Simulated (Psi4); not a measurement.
# BLYP/def2-TZVPP (core potential) run of AuF (SMILES [F][Au])

Aim: the vertical singlet–triplet gap of AuF at BLYP/def2-TZVPP (core potential), from 2 runs. Input form: a Python script.

The calculation is run with Psi4 1.11.

4 further runs of the same task are left out: 2 that didn't finish, 2 set aside as unsound or not needed. Runs told in other sessions of the task aren't counted.

## Step 1: The molecule

AuF: 2 atoms, total charge 0, spin state singlet. SMILES: `[F][Au]`. Geometry: relaxed at PBE0-D4/def2-TZVP.

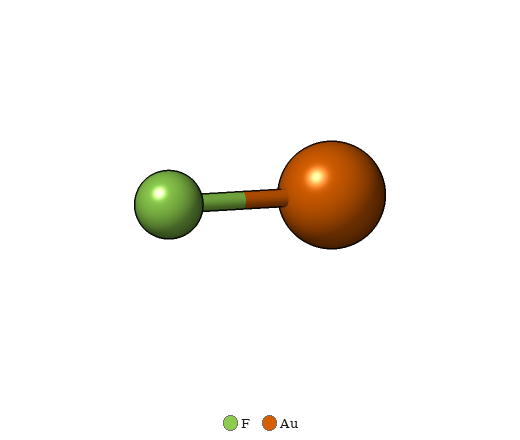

The structure, seen from a chosen angle (fluorine green, gold orange).

## Step 2: Energy and forces at BLYP/def2-TZVPP (core potential)

Input file auf.xyz:

```xyz
2
AuF
F      0.839700    -0.327100     0.415300
Au    -0.810300     0.267000    -0.411300
```

Input file job.py:

```python
import psi4

psi4.set_memory(1600000000)
psi4.set_num_threads(1)
psi4.core.set_output_file('auf.out', False)

with open('auf.xyz') as f:
    atoms = ''.join(f.readlines()[2:])
m = psi4.geometry('0 1\n' + atoms + 'symmetry c1')

options = {'basis': 'def2-TZVPP', 'puream': True, 'e_convergence': 1e-09, 'd_convergence': 1e-08, 'scf_type': 'pk', 'dft_radial_points': 99, 'dft_spherical_points': 590}
psi4.set_options(options)

E, wfn = psi4.gradient("blyp", molecule=m, return_wfn=True)
print('gradient / Eh bohr^-1')
print(E.np.round(6))
print(f'energy = {wfn.energy():.10f} Eh')
for k, v in sorted(psi4.core.scalar_variables().items()):
    print(f'{k:45s} {v:18.10f}')
```

Launch:

```
python job.py
```

auf.out:

```text
[...]
    !!!  WARNING: ECP capability is in beta. Please check occupations closely.  !!!
[...]
  Running in c1 symmetry.
[...]
  Nuclear repulsion =   46.674225362259456
[...]
  Multiplicity = 1
[...]
  Nalpha       = 14
  Nbeta        = 14
[...]
    Number of basis functions: 87
[...]
   @RKS iter   1:  -235.44091436117367   -3.40923e-01   6.93833e-03 ADIIS/DIIS
[...]
   @RKS iter  12:  -235.57056359130794   -5.96856e-13   4.80137e-09 DIIS
[...]
    Orbital Energies [Eh]
    ---------------------
    Doubly Occupied:
       1A    -24.244195     2A     -4.037236     3A     -2.264212
       4A     -2.242390     5A     -2.242390     6A     -1.003687
       7A     -0.402924     8A     -0.344529     9A     -0.344529
      10A     -0.283125    11A     -0.283125    12A     -0.259619
      13A     -0.259619    14A     -0.259518
[...]
  @RKS Final Energy:  -235.57056359130794
   => Energetics <=
    Nuclear Repulsion Energy =             46.6742253622594561
    One-Electron Energy =                -471.0623962032810255
    Two-Electron Energy =                 212.0513517487419222
    DFT Exchange-Correlation Energy =     -23.2337444990282833
    Empirical Dispersion Energy =           0.0000000000000000
    VV10 Nonlocal Energy =                  0.0000000000000000
    Total Energy =                       -235.5705635913079448
[...]
 Multipole Moments:
 ------------------------------------------------------------------------------------
     Multipole            Electronic (a.u.)      Nuclear  (a.u.)        Total (a.u.)
 ------------------------------------------------------------------------------------
 L = 1.  Multiply by 2.5417464519 to convert [e a0] to [Debye]
 Dipole X            :          0.0000000           -0.0000000            0.0000000
 Dipole Y            :          0.0000002            0.0000000            0.0000002
 Dipole Z            :        -25.3807874           23.9489872           -1.4318002
 Magnitude           :                                                    1.4318002
[...]
  -Total Gradient:
     Atom            X                  Y                   Z
    ------   -----------------  -----------------  -----------------
       1       -0.000000000209    -0.000000001234    -0.009087991317
       2        0.000000000209     0.000000001234     0.009080832244
[...]
```

Standard output:

```text
gradient / Eh bohr^-1
[[-0.       -0.       -0.009088]
 [ 0.        0.        0.009081]]
energy = -235.5705635913 Eh
CURRENT ENERGY                                   -235.5705635913
CURRENT REFERENCE ENERGY                         -235.5705635913
DD SOLVATION ENERGY                                 0.0000000000
DFT FUNCTIONAL TOTAL ENERGY                      -235.5705635913
DFT TOTAL ENERGY                                 -235.5705635913
DFT VV10 ENERGY                                     0.0000000000
DFT XC ENERGY                                     -23.2337444990
GRID ELECTRONS ALPHA                               14.0000004785
GRID ELECTRONS BETA                                14.0000004785
GRID ELECTRONS TOTAL                               28.0000009571
NUCLEAR REPULSION ENERGY                           46.6742253623
ONE-ELECTRON ENERGY                              -471.0623962033
PCM POLARIZATION ENERGY                             0.0000000000
PE ENERGY                                           0.0000000000
SCF ITERATION ENERGY                             -235.5705635913
SCF ITERATIONS                                     12.0000000000
SCF TOTAL ENERGY                                 -235.5705635913
TWO-ELECTRON ENERGY                               212.0513517487
XC GRID RADIAL POINTS                              99.0000000000
XC GRID SPHERICAL POINTS                          590.0000000000
XC GRID TOTAL POINTS                           111907.0000000000
```

Wall time 11 s (1 thread of AMD EPYC 7R32 (Zen 2), shared host); peak memory 0.57 GiB.

## Step 3: The triplet at the same level

Input file run.py:

```python
import psi4

psi4.set_memory('1600 MB')
psi4.set_num_threads(1)
psi4.core.set_output_file('output.dat', False)

mol = psi4.geometry("""
0 3
F
Au 1 1.938742
symmetry c1
""")

psi4.set_options({
    'reference': 'uks',
    'puream': True,
    'e_convergence': 1e-09,
    'd_convergence': 1e-08,
    'scf_type': 'pk',
    'dft_radial_points': 99,
    'dft_spherical_points': 590,
    'maxiter': 100,
})

e_tot, wfn = psi4.gradient("blyp/def2-TZVPP", return_wfn=True)
psi4.oeprop(wfn, "DIPOLE", "MAYER_INDICES", "WIBERG_LOWDIN_INDICES")
print('gradient / Eh bohr^-1')
print(e_tot.np.round(6))
print(f'energy = {wfn.energy():.10f} Eh')
```

Launch:

```
python run.py
```

output.dat:

```text
[...]
    !!!  WARNING: ECP capability is in beta. Please check occupations closely.  !!!
[...]
  Running in c1 symmetry.
[...]
  Nuclear repulsion =   46.674236708427429
[...]
  Multiplicity = 3
[...]
  Nalpha       = 15
  Nbeta        = 13
[...]
    Number of basis functions: 87
[...]
   @UKS iter   1:  -235.34992493253208   -2.70754e-01   7.52795e-03 DIIS/ADIIS
[...]
   @UKS iter  28:  -235.50185913012527   -1.22213e-12   3.50315e-09 DIIS
[...]
   @S^2 Observed:                2.001526707E+00
[...]
    Orbital Energies [Eh]
    ---------------------
    Alpha Occupied:
       1A    -24.275149     2A     -4.096619     3A     -2.325909
       4A     -2.301217     5A     -2.293811     6A     -1.045268
       7A     -0.447405     8A     -0.390758     9A     -0.380519
      10A     -0.334228    11A     -0.334046    12A     -0.316075
      13A     -0.299876    14A     -0.295456    15A     -0.208057
    Alpha Virtual:
      16A     -0.036069    17A     -0.034542    18A      0.005783
      19A      0.100960    20A      0.235196    21A      0.246309
      22A      0.246316    23A      0.266270    24A      0.268745
      25A      0.450608    26A      0.453800    27A      0.455934
[...]
  @UKS Final Energy:  -235.50185913012527
   => Energetics <=
    Nuclear Repulsion Energy =             46.6742367084274292
    One-Electron Energy =                -470.0147339518661624
    Two-Electron Energy =                 211.0082409004891417
    DFT Exchange-Correlation Energy =     -23.1696027871756876
    Empirical Dispersion Energy =           0.0000000000000000
    VV10 Nonlocal Energy =                  0.0000000000000000
    Total Energy =                       -235.5018591301252684
  UHF NO Occupations:
  HONO-2 :   13  A 1.9996228
  HONO-1 :   14  A 1.0000000
[...]
  -Total Gradient:
     Atom            X                  Y                   Z
    ------   -----------------  -----------------  -----------------
       1        0.000000386034     0.000000608445     0.041358812985
       2       -0.000000076955    -0.000000141894    -0.041354794181
[...]
 Multipole Moments:
 ------------------------------------------------------------------------------------
     Multipole            Electronic (a.u.)      Nuclear  (a.u.)        Total (a.u.)
 ------------------------------------------------------------------------------------
 L = 1.  Multiply by 2.5417464519 to convert [e a0] to [Debye]
 Dipole X            :          0.0170744            0.0000000            0.0170744
 Dipole Y            :          0.0295959            0.0000000            0.0295959
 Dipole Z            :         24.5360341          -23.9489814            0.5870527
 Magnitude           :                                                    0.5880462
[...]
```

On the terminal:

```text
gradient / Eh bohr^-1
[[ 0.0000e+00  1.0000e-06  4.1359e-02]
 [-0.0000e+00 -0.0000e+00 -4.1355e-02]]
energy = -235.5018591301 Eh
```

It took 22 s on 1 thread of AMD EPYC 7R32 (Zen 2), shared host; peak memory 0.57 GiB.

## Step 4: Summary of results

At BLYP/def2-TZVPP (core potential):

```
                                        quantity          value
                           singlet: total energy  -235.57056 Eh
                          singlet: dipole moment         3.64 D
                            singlet: HOMO energy       -7.06 eV
                            singlet: LUMO energy       -5.06 eV
                          singlet: HOMO–LUMO gap        2.00 eV
               singlet: largest force on an atom     0.467 eV/Å
                           triplet: total energy  -235.50186 Eh
                          triplet: dipole moment         1.49 D
     triplet: HOMO energy (highest over α and β)       -5.66 eV
                                   triplet: ⟨S²⟩          2.002
               triplet: largest force on an atom     2.127 eV/Å
vertical energy of the triplet above the singlet       1.870 eV
```

**Reading.** At this shape the triplet lies 1.87 eV (43 kcal/mol) above the singlet. The largest force (singlet) is 0.47 eV/Å: the shape isn't a stationary point for this species at this level.
